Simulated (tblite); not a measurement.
# Run report: C4H13NSi2, geometry relaxation (part 1 of 4)

The run: geometry relaxation of C4H13NSi2. Method and program: GFN2-xTB geometry optimisation, gas phase (tblite 0.8.0).

It belongs to a series of runs on one base structure; here: C replaced by Si.

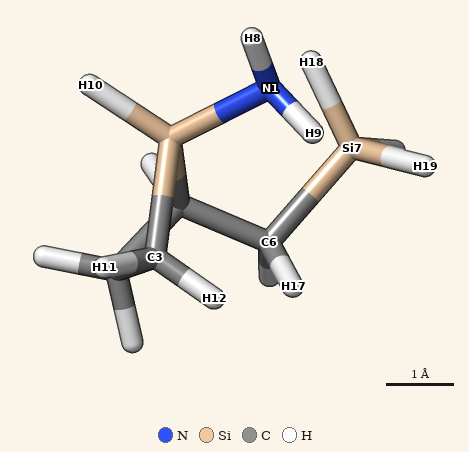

**Figure 1.** The input geometry (stick view, seen at a tilt; atoms are numbered from 1 in the order of the input). Bond lengths as drawn: C–C 1.48 to 1.51 Å, C–H 1.09 to 1.14 Å, C–Si 1.84 to 1.89 Å, H–N 1.04 to 1.07 Å, H–Si 1.45 to 1.49 Å and N–Si 1.78 Å.

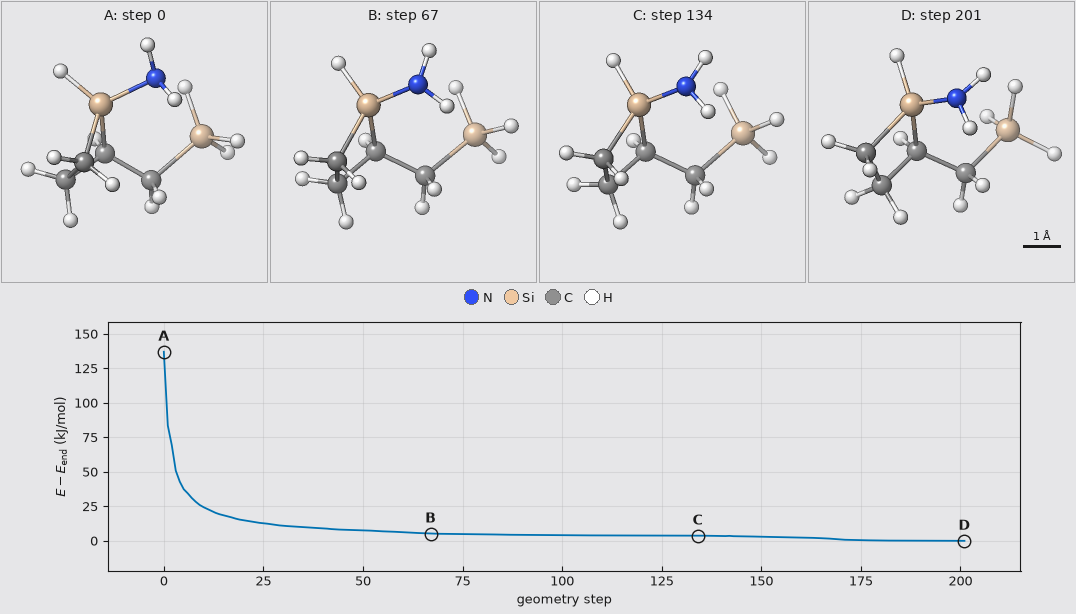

**Figure 2.** Frames of the relaxation (ball-and-stick view, seen at a tilt) above the curves, on which the letters mark them (steps are counted from 0).

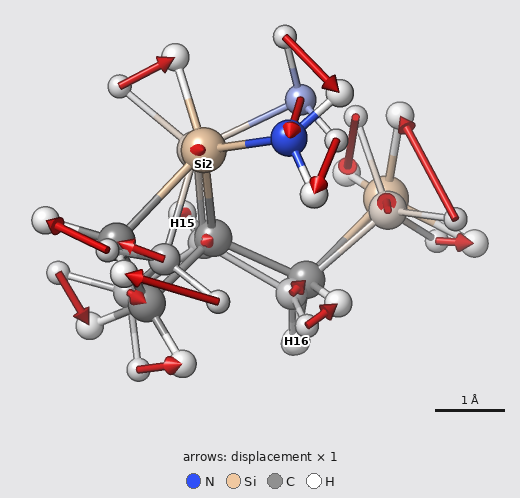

**Figure 3.** Start (faint) and end (solid) with the displacements as red arrows, at true length (ball-and-stick view, seen at a tilt). The two geometries are laid on each other by the best rigid fit. The energy falls by 137.1 kJ/mol in 201 geometry steps. Largest force component: 4.1 eV/Å at the start, 0.008 eV/Å at the end. The largest move after the best rigid fit is that of H18, 2.07 Å. Largest moves by element: H 2.07 Å, N 1.17 Å, Si 0.76 Å, C 0.75 Å. Distances before and after: Si2–C5 1.843 → 1.925 Å, C4–C5 1.484 → 1.549 Å, Si2–C3 1.843 → 1.907 Å, N1–H8 1.069 → 1.007 Å. Among the angles that change: Si2–N1–H8 108.0° → 118.8°, C3–C4–C5 90.5° → 100.5°, N1–Si2–H10 115.1° → 105.7°. (Atoms are counted from 1 in the order of the input.)

The input that produced these results follows, with the program's output.

Input:
```
{"job": {"kind": "relax", "xc": "GFN2-xTB", "basis": "xTB"}, "charge": 0, "multiplicity": 1}
N     -0.036200     2.043100     0.807600
Si    -0.936500     0.988700    -0.305600
C     -1.696900    -0.519200     0.433600
C     -1.321200    -1.288500    -0.809400
C     -0.063000    -0.509800    -0.927600
C      0.998100    -1.010700    -0.021800
Si     2.280900     0.356400     0.211800
H     -0.549900     2.979200     0.863800
H      0.030900     1.659200     1.766900
H     -1.810700     1.681700    -1.244300
H     -2.815500    -0.410000     0.546700
H     -1.295200    -0.917000     1.380800
H     -1.152600    -2.365300    -0.486000
H     -2.042000    -1.221100    -1.640400
H      0.272500    -0.323200    -1.984100
H      1.522100    -1.851300    -0.506800
H      0.645400    -1.279800     0.978800
H      1.912700     1.582500    -0.464700
H      2.458400     0.570200     1.668400
H      3.593600    -0.154200    -0.270800
```

The first line tells a small driver script what to run in tblite; the rest is the geometry in Å.

Run as:
```bash
OMP_NUM_THREADS=1 python <driver script> task.json out
```

The program's output:
```
step      E/eV     max force
  0    -585.14020    4.346
  1    -585.69489    1.271
  2    -585.84202    1.272
  3    -586.03362    1.081
  4    -586.11574    0.759
  5    -586.17307    0.522
  6    -586.20363    0.359
  7    -586.23821    0.398
  8    -586.26690    0.358
  9    -586.29116    0.311
 10    -586.30826    0.262
 11    -586.32231    0.257
 12    -586.33677    0.248
 13    -586.35054    0.246
 14    -586.36104    0.227
 15    -586.36860    0.181
 16    -586.37575    0.247
 17    -586.38435    0.256
 18    -586.39355    0.251
 19    -586.40097    0.200
 20    -586.40592    0.143
 21    -586.41010    0.203
 22    -586.41518    0.202
 23    -586.42090    0.215
 24    -586.42555    0.147
 25    -586.42872    0.144
 26    -586.43186    0.171
 27    -586.43608    0.203
 28    -586.44073    0.229
 29    -586.44478    0.228
 30    -586.44760    0.100
 31    -586.44986    0.128
 32    -586.45170    0.125
 33    -586.45371    0.125
 34    -586.45519    0.130
 35    -586.45689    0.112
 36    -586.45899    0.124
 37    -586.46149    0.143
 38    -586.46378    0.129
 39    -586.46538    0.271
 40    -586.46727    0.111
 41    -586.46906    0.096
 42    -586.47219    0.131
 43    -586.47417    0.112
 44    -586.47604    0.080
 45    -586.47695    0.057
 46    -586.47753    0.054
 47    -586.47807    0.055
 48    -586.47894    0.087
 49    -586.48013    0.101
 50    -586.48145    0.080
 51    -586.48271    0.077
 52    -586.48414    0.077
 53    -586.48598    0.121
 54    -586.48790    0.123
 55    -586.48938    0.083
 56    -586.49039    0.075
 57    -586.49141    0.074
 58    -586.49268    0.097
 59    -586.49433    0.119
 60    -586.49615    0.119
 61    -586.49801    0.107
 62    -586.49968    0.084
 63    -586.50106    0.070
 64    -586.50215    0.078
 65    -586.50331    0.075
 66    -586.50468    0.084
 67    -586.50612    0.078
 68    -586.50709    0.060
 69    -586.50773    0.055
 70    -586.50821    0.056
 71    -586.50877    0.043
 72    -586.50912    0.037
 73    -586.50936    0.037
 74    -586.50959    0.038
 75    -586.50992    0.044
 76    -586.51029    0.042
 77    -586.51060    0.034
 78    -586.51083    0.038
 79    -586.51107    0.043
 80    -586.51139    0.043
 81    -586.51183    0.039
 82    -586.51237    0.064
 83    -586.51295    0.076
 84    -586.51361    0.077
 85    -586.51423    0.088
 86    -586.51472    0.065
 87    -586.51511    0.040
 88    -586.51538    0.032
 89    -586.51563    0.030
 90    -586.51601    0.041
 91    -586.51638    0.042
 92    -586.51682    0.065
 93    -586.51722    0.041
 94    -586.51759    0.048
 95    -586.51787    0.055
 96    -586.51810    0.036
 97    -586.51831    0.042
 98    -586.51855    0.049
 99    -586.51873    0.042
100    -586.51892    0.028
101    -586.51909    0.025
102    -586.51923    0.021
103    -586.51934    0.029
104    -586.51943    0.047
105    -586.51952    0.024
106    -586.51964    0.026
107    -586.51980    0.031
108    -586.51994    0.031
109    -586.52007    0.042
110    -586.52019    0.042
111    -586.52031    0.033
112    -586.52042    0.025
113    -586.52050    0.021
114    -586.52058    0.024
115    -586.52065    0.016
116    -586.52071    0.014
117    -586.52077    0.017
118    -586.52083    0.023
119    -586.52088    0.019
120    -586.52092    0.014
121    -586.52095    0.012
122    -586.52097    0.012
123    -586.52100    0.013
124    -586.52103    0.013
125    -586.52109    0.019
126    -586.52116    0.020
127    -586.52122    0.021
128    -586.52128    0.019
129    -586.52133    0.019
130    -586.52140    0.023
131    -586.52148    0.027
132    -586.52159    0.022
133    -586.52170    0.023
134    -586.52180    0.022
135    -586.52195    0.048
136    -586.52222    0.074
137    -586.52265    0.089
138    -586.52318    0.076
139    -586.52375    0.058
140    -586.52434    0.054
141    -586.52492    0.057
142    -586.52337    0.163
143    -586.52574    0.059
144    -586.52614    0.046
145    -586.52703    0.089
146    -586.52756    0.069
147    -586.52779    0.067
148    -586.52836    0.047
149    -586.52927    0.094
150    -586.52992    0.103
151    -586.53043    0.065
152    -586.53120    0.050
153    -586.53178    0.052
154    -586.53242    0.060
155    -586.53295    0.055
156    -586.53352    0.054
157    -586.53411    0.062
158    -586.53481    0.058
159    -586.53547    0.060
160    -586.53627    0.057
161    -586.53693    0.062
162    -586.53764    0.089
163    -586.53836    0.089
164    -586.53925    0.091
165    -586.54085    0.090
166    -586.54225    0.102
167    -586.54371    0.104
168    -586.54592    0.117
169    -586.54824    0.090
170    -586.55074    0.154
171    -586.55270    0.130
172    -586.55352    0.079
173    -586.55383    0.096
174    -586.55476    0.052
175    -586.55541    0.051
176    -586.55626    0.078
177    -586.55684    0.081
178    -586.55739    0.083
179    -586.55807    0.046
180    -586.55841    0.051
181    -586.55865    0.035
182    -586.55884    0.034
183    -586.55898    0.040
184    -586.55908    0.031
185    -586.55920    0.042
186    -586.55934    0.030
187    -586.55949    0.025
188    -586.55960    0.023
189    -586.55971    0.024
190    -586.55984    0.025
191    -586.55997    0.020
192    -586.56011    0.023
193    -586.56023    0.023
194    -586.56033    0.021
195    -586.56040    0.018
196    -586.56046    0.017
197    -586.56052    0.015
198    -586.56057    0.018
199    -586.56061    0.013
200    -586.56064    0.010
201    -586.56065    0.009
```

Trajectory as extended XYZ (Å, eV, eV/Å), 41 of the 202 frames kept, from step=0 to step=201:
```
20
Properties=species:S:1:pos:R:3:forces:R:3 step=0 energy=-585.14020
N    -0.0362    2.0431    0.8076   -1.9140   1.1470   0.2960
Si   -0.9365    0.9887   -0.3056    0.4770   2.2160   1.4990
C    -1.6969   -0.5192    0.4336   -4.1070   0.1000   1.4170
C    -1.3212   -1.2885   -0.8094   -0.2200  -2.3560   1.2750
C    -0.0630   -0.5098   -0.9276    1.2360   0.6780  -3.3600
C     0.9981   -1.0107   -0.0218    1.6150  -0.0710  -0.1270
Si    2.2809    0.3564    0.2118    1.2180  -0.0180   0.4650
H    -0.5499    2.9792    0.8638    1.1710  -1.6240   0.1470
H     0.0309    1.6592    1.7669   -0.0870   0.5000  -0.8830
H    -1.8107    1.6817   -1.2443    0.0670   0.1250  -0.0250
H    -2.8155   -0.4100    0.5467    0.7140  -0.5280   0.3830
H    -1.2952   -0.9170    1.3808   -0.3110   0.1710  -0.6200
H    -1.1526   -2.3653   -0.4860   -0.2240   0.7930  -1.0320
H    -2.0420   -1.2211   -1.6404    0.4040  -0.0250   0.4710
H     0.2725   -0.3232   -1.9841    0.4110  -0.9150   0.5900
H     1.5221   -1.8513   -0.5068   -0.4050  -0.1420   0.4600
H     0.6454   -1.2798    0.9788   -0.0840  -0.3030  -0.5440
H     1.9127    1.5825   -0.4647    0.3010   0.0390  -0.2110
H     2.4584    0.5702    1.6684   -0.0170   0.0560  -0.2160
H     3.5936   -0.1542   -0.2708   -0.2450   0.1560   0.0160
20
Properties=species:S:1:pos:R:3:forces:R:3 step=5 energy=-586.17307
N    -0.1423    2.0719    0.8259   -0.2050   0.1970   0.0580
Si   -0.9696    1.0095   -0.2421   -0.0470   0.0920  -0.1330
C    -1.8592   -0.5010    0.4542   -0.0640  -0.2720  -0.0550
C    -1.3183   -1.3093   -0.7364    0.0120  -0.1370  -0.2790
C    -0.0393   -0.4774   -0.9901    0.0480  -0.1540   0.0300
C     1.0796   -0.9752   -0.0738   -0.0600  -0.1690  -0.0100
Si    2.3817    0.3708    0.2369   -0.0630  -0.2100  -0.1090
H    -0.5052    3.0052    0.9038    0.0490   0.1100   0.0410
H     0.0398    1.7008    1.7415    0.0980   0.0540   0.1470
H    -1.7852    1.7078   -1.2267   -0.0050   0.2090  -0.0390
H    -2.9333   -0.4793    0.6159    0.0120  -0.2790  -0.0760
H    -1.3656   -0.8866    1.3408   -0.2520   0.1120   0.2950
H    -1.1535   -2.3763   -0.5621    0.1000   0.0960   0.1690
H    -1.9977   -1.2383   -1.5757   -0.1720   0.0840  -0.2790
H     0.3386   -0.4326   -2.0274   -0.3290  -0.1650   0.3700
H     1.5064   -1.8996   -0.4741    0.1130   0.1160  -0.1930
H     0.6432   -1.2955    0.8742   -0.0040   0.1670   0.0510
H     1.9745    1.5723   -0.4799    0.2680   0.0620  -0.0310
H     2.4684    0.5904    1.6795    0.1160   0.0900   0.0900
H     3.6318   -0.1468   -0.2875    0.3860   0.0000  -0.0460
20
Properties=species:S:1:pos:R:3:forces:R:3 step=10 energy=-586.30826
N    -0.2229    2.0944    0.8553   -0.0700  -0.0480   0.0000
Si   -1.0033    1.0155   -0.2343   -0.1790  -0.0740  -0.0360
C    -1.9054   -0.5339    0.4397   -0.0370   0.1530   0.0570
C    -1.3353   -1.3273   -0.7494    0.0540   0.0340   0.1680
C    -0.0572   -0.4920   -0.9691    0.0090   0.0570  -0.0030
C     1.0916   -0.9872   -0.0869   -0.0700   0.0920   0.0450
Si    2.4305    0.3354    0.2229    0.0200   0.0490  -0.0510
H    -0.4906    3.0584    0.9277   -0.0540   0.0200  -0.0670
H     0.0625    1.7410    1.7514    0.0560   0.0110   0.0470
H    -1.7725    1.7746   -1.2285    0.1030   0.0090   0.1070
H    -2.9789   -0.5793    0.5999   -0.0810  -0.0130  -0.2490
H    -1.4571   -0.8534    1.3839    0.0130  -0.0860  -0.1110
H    -1.1320   -2.3791   -0.5517   -0.1140  -0.0840  -0.0140
H    -2.0062   -1.2349   -1.6111    0.1420  -0.1300   0.1580
H     0.2895   -0.4999   -2.0017   -0.0890   0.1720  -0.1150
H     1.5299   -1.8969   -0.5155   -0.0990   0.0980   0.0370
H     0.6469   -1.2714    0.8671    0.1730  -0.1050   0.0920
H     2.0759    1.5708   -0.4865    0.1510  -0.0900   0.0340
H     2.5050    0.6133    1.6752    0.0890  -0.0580  -0.2010
H     3.7244   -0.1373   -0.2914   -0.0160  -0.0040   0.1020
20
Properties=species:S:1:pos:R:3:forces:R:3 step=15 energy=-586.36860
N    -0.2980    2.0937    0.8846   -0.0080  -0.0110   0.0420
Si   -1.0472    1.0132   -0.2206    0.0720   0.0190   0.1320
C    -1.9474   -0.5403    0.4357   -0.0240  -0.0990  -0.0760
C    -1.3295   -1.3392   -0.7212   -0.0600  -0.0650  -0.0320
C    -0.0729   -0.4817   -0.9513   -0.0530   0.0270   0.0750
C     1.0887   -0.9684   -0.0834    0.1010   0.0050  -0.0470
Si    2.4632    0.3148    0.1955    0.1240   0.0790   0.0230
H    -0.4971    3.0774    0.9143   -0.0340  -0.0870  -0.0570
H     0.0899    1.7716    1.7544   -0.0060   0.0010  -0.0570
H    -1.7460    1.8260   -1.2096   -0.0410   0.0240  -0.0210
H    -3.0269   -0.6335    0.5144   -0.0270   0.1040   0.0120
H    -1.5135   -0.8579    1.3857   -0.1270  -0.0200  -0.0110
H    -1.1495   -2.3983   -0.5331    0.0860  -0.0030   0.1360
H    -1.9789   -1.2704   -1.5929   -0.0670  -0.0340  -0.0680
H     0.2308   -0.4787   -2.0022    0.0720   0.1290   0.1040
H     1.5152   -1.8673   -0.5332   -0.0020  -0.0930  -0.0460
H     0.6998   -1.2821    0.8895   -0.0040   0.0570  -0.0640
H     2.1768    1.5628   -0.4948   -0.0230   0.1090  -0.1310
H     2.5578    0.6103    1.6288    0.0440  -0.0230   0.0850
H     3.7795   -0.1416   -0.2636   -0.0230  -0.1220   0.0000
20
Properties=species:S:1:pos:R:3:forces:R:3 step=20 energy=-586.40592
N    -0.3559    2.0886    0.9196   -0.0010  -0.0100  -0.0020
Si   -1.0813    1.0058   -0.1877   -0.0010  -0.0200  -0.0490
C    -1.9998   -0.5606    0.4147   -0.0350   0.0640   0.0280
C    -1.3333   -1.3633   -0.7105    0.0490   0.0710   0.0040
C    -0.0871   -0.4694   -0.9170    0.0580   0.0050  -0.0470
C     1.1151   -0.9512   -0.0973   -0.0580  -0.0170   0.0100
Si    2.5138    0.3294    0.1745   -0.1100  -0.0840  -0.0340
H    -0.5189    3.0757    0.8856    0.0130   0.0160   0.0630
H     0.1170    1.7933    1.7526    0.0150   0.0240   0.0240
H    -1.7313    1.8624   -1.1856   -0.0210  -0.0960   0.0620
H    -3.0826   -0.6358    0.4484   -0.0390   0.0340   0.0110
H    -1.6091   -0.8765    1.3822   -0.1140  -0.0340   0.0360
H    -1.1319   -2.4114   -0.4725    0.0640   0.1020  -0.0160
H    -1.9713   -1.3236   -1.5961    0.0950  -0.1050  -0.0100
H     0.2098   -0.4072   -1.9657    0.0320   0.0070  -0.0240
H     1.5019   -1.8657   -0.5617    0.0810   0.0990  -0.0170
H     0.7491   -1.2676    0.8830    0.0130   0.0580   0.0320
H     2.2538    1.5828   -0.5437    0.0200  -0.1070   0.0310
H     2.6177    0.6008    1.6192   -0.0150   0.0380  -0.0540
H     3.8194   -0.1957   -0.2450   -0.0480  -0.0440  -0.0480
```

A run of the GFN2-xTB geometry optimisation behind this (20 atoms in its input) took 3.5 s (wall time) on one thread of Intel Xeon Platinum 8259CL, with a peak memory of 0.18 GiB. The host was shared, so the time is rough.
